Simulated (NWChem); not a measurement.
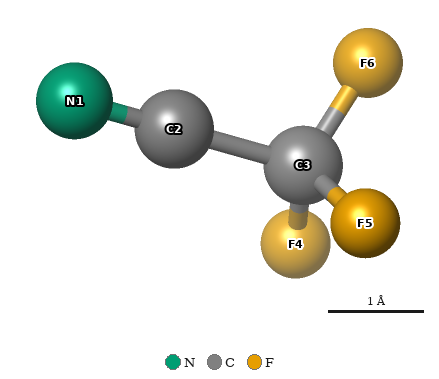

Figure 1. The structure as given in the input (ball-and-stick view, seen at an oblique angle; atoms are numbered from 1 in the order of the input). Bond lengths as drawn: C–C 1.48 Å, C–F 1.33 Å and C–N 1.15 Å.

Single-point calculation, with input and output: C$_{2}$F$_{3}$N (charge +1) (part 1 of 2)

The run: single-point calculation of C$_{2}$F$_{3}$N, charge +1, multiplicity 2. Method and program: SVWN5/def2-SVP, UKS (NWChem 7.3.0).

The run did not end well. The geometry is that of the parent species in another charge or spin state. The geometry comes from this level: PBE0-D4/def2-TZVP.

## The input
```
start m1
title "C2F3N energy"
memory stack 880 mb heap 220 mb global 1100 mb
charge 1
geometry noautosym nocenter noautoz
  N      1.022100    -1.705100     0.893500
  C      0.486200    -0.810600     0.417800
  C     -0.206400     0.345600    -0.197200
  F     -1.316000    -0.055800    -0.802300
  F      0.581500     0.927000    -1.091500
  F     -0.525200     1.234800     0.733600
end
basis spherical bse
  * library def2-SVP
end
dft
  xc slater vwn_5
  mult 2
  grid lebedev 75 11
  convergence energy 1e-08
  maxiter 100
  mulliken
  noprint "final vectors analysis"
end
task dft energy
```

Run on 1 thread of Intel Xeon (Sapphire Rapids), 64 GiB of memory available, shared host.

Launched with:
```bash
nwchem m1.nw > m1.out
```

## The program's output
```
Northwest Computational Chemistry Package (NWChem) 7.3.0
             --------------------------------------------------------

           Job information
           ---------------

    nwchem branch   = 7.3.0
    use scalapack   = T
    input           = m1.nw
    prefix          = m1.
    data base       = ./m1.db
    status          = startup
    nproc           =        1

           Memory information
           ------------------

    heap     =     28835834 doubles =      220.0 Mbytes
    stack    =    115343359 doubles =      880.0 Mbytes
    global   =    144179200 doubles =     1100.0 Mbytes (distinct from heap & stack)
    total    =    288358393 doubles =     2200.0 Mbytes
    verify   = yes
    hardfail = no

           Directory information
           ---------------------

  0 permanent = .
  0 scratch   = .

                                NWChem Input Module
                                -------------------

                                   C2F3N energy
                                   ------------

 Scaling coordinates for geometry "geometry" by  1.889725989
 (inverse scale =  0.529177249)

                             Geometry "geometry" -> ""
                             -------------------------

 Output coordinates in angstroms (scale by  1.889725989 to convert to a.u.)

  No.       Tag          Charge          X              Y              Z
 ---- ---------------- ---------- -------------- -------------- --------------
    1 N                    7.0000     1.02210000    -1.70510000     0.89350000
    2 C                    6.0000     0.48620000    -0.81060000     0.41780000
    3 C                    6.0000    -0.20640000     0.34560000    -0.19720000
    4 F                    9.0000    -1.31600000    -0.05580000    -0.80230000
    5 F                    9.0000     0.58150000     0.92700000    -1.09150000
    6 F                    9.0000    -0.52520000     1.23480000     0.73360000

      Atomic Mass
      -----------

      N                 14.003070
      C                 12.000000
      F                 18.998400

 Effective nuclear repulsion energy (a.u.)     232.2706656512

            Nuclear Dipole moment (a.u.)
            ----------------------------
        X                 Y               Z
 ---------------- ---------------- ----------------
    -4.7314959302     7.9903283975    -5.4116083135

            XYZ format geometry
            -------------------
     6
 geometry
 N                     1.02210000    -1.70510000     0.89350000
 C                     0.48620000    -0.81060000     0.41780000
 C                    -0.20640000     0.34560000    -0.19720000
 F                    -1.31600000    -0.05580000    -0.80230000
 F                     0.58150000     0.92700000    -1.09150000
 F                    -0.52520000     1.23480000     0.73360000

 ==============================================================================
                                internuclear distances
 ------------------------------------------------------------------------------
       center one      |      center two      | atomic units |  angstroms
 ------------------------------------------------------------------------------
    2 C                |   1 N                |     2.16587  |     1.14613
    3 C                |   2 C                |     2.79955  |     1.48146
    4 F                |   3 C                |     2.50592  |     1.32608
    5 F                |   3 C                |     2.50600  |     1.32612
    6 F                |   3 C                |     2.50608  |     1.32616
 ------------------------------------------------------------------------------
                         number of included internuclear distances:          5
 ==============================================================================

 ==============================================================================
                                 internuclear angles
 ------------------------------------------------------------------------------
        center 1       |       center 2       |       center 3       |  degrees
 ------------------------------------------------------------------------------
    1 N                |   2 C                |   3 C                |   179.99
    2 C                |   3 C                |   4 F                |   110.14
    2 C                |   3 C                |   5 F                |   110.14
    2 C                |   3 C                |   6 F                |   110.14
    4 F                |   3 C                |   5 F                |   108.79
    4 F                |   3 C                |   6 F                |   108.79
    5 F                |   3 C                |   6 F                |   108.80
 ------------------------------------------------------------------------------
                            number of included internuclear angles:          7
 ==============================================================================

 Summary of "ao basis" -> "" (spherical)
 ------------------------------------------------------------------------------
       Tag                 Description            Shells   Functions and Types
 ---------------- ------------------------------  ------  ---------------------
 *                          def2-SVP                  on all atoms

                                 NWChem DFT Module
                                 -----------------

                                   C2F3N energy

                      Basis "ao basis" -> "ao basis" (spherical)
                      -----
  [basis functions not shown]

 Summary of "ao basis" -> "ao basis" (spherical)
 ------------------------------------------------------------------------------
       Tag                 Description            Shells   Functions and Types
 ---------------- ------------------------------  ------  ---------------------
 N                          def2-SVP                 6       14   3s2p1d
 C                          def2-SVP                 6       14   3s2p1d
 F                          def2-SVP                 6       14   3s2p1d

 Summary of "ao basis" -> "ao basis" (spherical)
 ------------------------------------------------------------------------------
       Tag                 Description            Shells   Functions and Types
 ---------------- ------------------------------  ------  ---------------------
 N                          def2-SVP                 6       14   3s2p1d
 C                          def2-SVP                 6       14   3s2p1d
 F                          def2-SVP                 6       14   3s2p1d

  Caching 1-el integrals
  itol2e modified to match energy
  convergence criterion.
  tol_rho modified to match energy
  convergence criterion.

            General Information
            -------------------
          SCF calculation type: DFT
          Wavefunction type:  spin polarized.
          No. of atoms     :     6
          No. of electrons :    45
           Alpha electrons :    23
            Beta electrons :    22
          Charge           :     1
          Spin multiplicity:     2
          Use of symmetry is: off; symmetry adaption is: off
          Maximum number of iterations: 100
          AO basis - number of functions:    84
                     number of shells:    36
          Convergence on energy requested:  1.00D-08
          Convergence on density requested:  1.00D-05
          Convergence on gradient requested:  5.00D-04

              XC Information
              --------------
                        Slater Exchange Functional  1.000 local
                      VWN V Correlation Functional  1.000 local

             Grid Information
             ----------------
          Grid used for XC integration:  lebedev
          Radial quadrature: Mura-Knowles
          Angular quadrature: Lebedev.
          Tag              B.-S. Rad. Rad. Pts. Rad. Cut. Ang. Pts.
          ---              ---------- --------- --------- ---------
          N                   0.65       75           8.0       302
          C                   0.70       75           8.0       302
          F                   0.50       75           9.0       302
          Grid pruning is: on
          Number of quadrature shells:   450
          Spatial weights used:  Erf1

          Convergence Information
          -----------------------
          Convergence aids based upon iterative change in
          total energy or number of iterations.
          Levelshifting, if invoked, occurs when the
          HOMO/LUMO gap drops below (HL_TOL):  1.00D-02
          DIIS, if invoked, will attempt to extrapolate
          using up to (NFOCK): 10 stored Fock matrices.

                    Damping( 0%)  Levelshifting(0.5)       DIIS
                  --------------- ------------------- ---------------
          dE  on:    start            ASAP                start
          dE off:    2 iters        100 iters           100 iters

      Screening Tolerance Information
      -------------------------------
          Density screening/tol_rho:  1.00D-11
          AO Gaussian exp screening on grid/accAOfunc:  18
          CD Gaussian exp screening on grid/accCDfunc:  20
          XC Gaussian exp screening on grid/accXCfunc:  20
          Schwarz screening/accCoul:  1.00D-09

      Superposition of Atomic Density Guess
      -------------------------------------

 Sum of atomic energies:        -427.37133675

 Renormalizing density from      46.00 to     45

      Non-variational initial energy
      ------------------------------

 Total energy =    -423.355150
 1-e energy   =   -1031.186628
 2-e energy   =     375.560812
 HOMO         =      -0.737993
 LUMO         =      -0.267603

   Time after variat. SCF:      0.2

     ---------------------------------------------
      Total Density - Mulliken Population Analysis
     ---------------------------------------------

    Atom       Charge   Shell Charges
 -----------   ------   -------------------------------------------------------
    1 N    7     6.70   1.99  1.19  0.53  2.02  0.95  0.03
    2 C    6     5.51   1.99  1.04  0.24  1.59  0.62  0.04
    3 C    6     4.64   1.99  0.84  0.07  1.31  0.27  0.16
    4 F    9     9.39   1.99  1.19  0.72  3.61  1.86  0.01
    5 F    9     9.38   1.99  1.19  0.72  3.61  1.86  0.01
    6 F    9     9.38   1.99  1.19  0.72  3.61  1.86  0.01

     --------------------------------------------
      Spin Density - Mulliken Population Analysis
     --------------------------------------------

    Atom       Charge   Shell Charges
 -----------   ------   -------------------------------------------------------
    1 N    7     0.58   0.00  0.00  0.00  0.36  0.21  0.01
    2 C    6     0.39   0.00  0.00 -0.00  0.26  0.12  0.01
    3 C    6     0.00   0.00  0.00  0.00  0.00  0.00  0.00
    4 F    9     0.00   0.00  0.00 -0.00  0.00  0.00  0.00
    5 F    9     0.01   0.00  0.00 -0.00  0.01  0.00  0.00
    6 F    9     0.01   0.00  0.00 -0.00  0.01  0.00  0.00
   Time prior to 1st pass:      0.2

 Grid_pts file          = ./m1.gridpts.0
 Record size in doubles =  12289        No. of grid_pts per rec  =   3070
 Max. records in memory =     50        Max. recs in file   = *********

           Memory utilization after 1st SCF pass:
           Heap Space remaining (MW):        0.00                  22
          Stack Space remaining (MW):      115.34           115342460

   convergence    iter        energy       DeltaE   RMS-Dens  Diis-err    time
 ---------------- ----- ----------------- --------- --------- ---------  ------
 d= 0,ls=0.0,diis     1   -426.2643403242 -6.59D+02  2.76D-02  9.80D-01     0.8
                                                     2.62D-02  9.56D-01
 Grid integrated density:      44.999992227538
 Requested integration accuracy:   0.10E-07
 d= 0,ls=0.0,diis     2   -420.8999415686  5.36D+00  2.27D-02  1.33D+01     1.4
                                                     2.25D-02  1.43D+01
 Grid integrated density:      44.999997360747
 Requested integration accuracy:   0.10E-07
 d= 0,ls=0.0,diis     3   -426.1747577188 -5.27D+00  8.18D-03  9.48D-01     2.0
                                                     1.45D-02  7.53D-01
 Grid integrated density:      44.999999431856
 Requested integration accuracy:   0.10E-07
 d= 0,ls=0.0,diis     4   -426.0297101681  1.45D-01  4.32D-03  1.20D+00     2.5
                                                     4.64D-03  1.11D+00
 Grid integrated density:      44.999999092781
 Requested integration accuracy:   0.10E-07
 d= 0,ls=0.0,diis     5   -426.4773991297 -4.48D-01  1.99D-03  2.12D-01     3.1
                                                     1.31D-02  1.74D-01
 Grid integrated density:      44.999998828915
 Requested integration accuracy:   0.10E-07
 d= 0,ls=0.5,diis     6   -426.5612039848 -8.38D-02  5.16D-04  1.19D-01     3.6
                                                     4.07D-04  9.27D-02
 Grid integrated density:      44.999998994879
 Requested integration accuracy:   0.10E-07
  Resetting Diis
 d= 0,ls=0.5,diis     7   -426.5728123434 -1.16D-02  4.26D-04  8.47D-02     4.1
                                                     4.09D-04  6.83D-02
 Grid integrated density:      44.999999524632
 Requested integration accuracy:   0.10E-07
 d= 0,ls=0.5,diis     8   -426.5834913250 -1.07D-02  2.77D-03  6.29D-02     4.7
                                                     3.58D-03  5.26D-02
 d= 0,ls=0.5,diis     9   -426.5950156192 -1.15D-02  1.06D-03  7.72D-02     5.3
                                                     1.50D-03  7.41D-02
 d= 0,ls=0.5,diis    10   -426.6122645173 -1.72D-02  5.60D-04  2.88D-02     5.9
                                                     6.82D-04  2.65D-02
 d= 0,ls=0.5,diis    11   -426.6199494770 -7.68D-03  3.74D-04  1.25D-02     6.4
                                                     4.67D-04  1.12D-02
 d= 0,ls=0.5,diis    12   -426.6236201015 -3.67D-03  3.43D-04  5.76D-03     7.0
                                                     3.25D-04  4.95D-03
 d= 0,ls=0.5,diis    13   -426.6257193859 -2.10D-03  2.67D-04  2.13D-03     7.6
                                                     2.36D-04  1.75D-03
 d= 0,ls=0.5,diis    14   -426.6266690472 -9.50D-04  2.01D-04  7.15D-04     8.1
                                                     1.68D-04  5.59D-04
 d= 0,ls=0.5,diis    15   -426.6270915716 -4.23D-04  1.35D-04  1.52D-04     8.7
                                                     1.26D-04  1.18D-04
 d= 0,ls=0.5,diis    16   -426.6272495820 -1.58D-04  6.25D-05  2.36D-05     9.3
                                                     1.22D-04  4.17D-05
 d= 0,ls=0.5,diis    17   -426.6273276743 -7.81D-05  6.49D-05  1.97D-05     9.8
                                                     8.07D-05  2.72D-05
 d= 0,ls=0.5,diis    18   -426.6273786151 -5.09D-05  4.99D-05  7.28D-06    10.4
                                                     6.84D-05  2.59D-05
```

Timing: the NWChem run behind this (6 atoms in its input) lasted 58 s of wall time on one thread of Intel Xeon Platinum 8488C (Sapphire Rapids). The machine was shared with other jobs, which can slow a run.
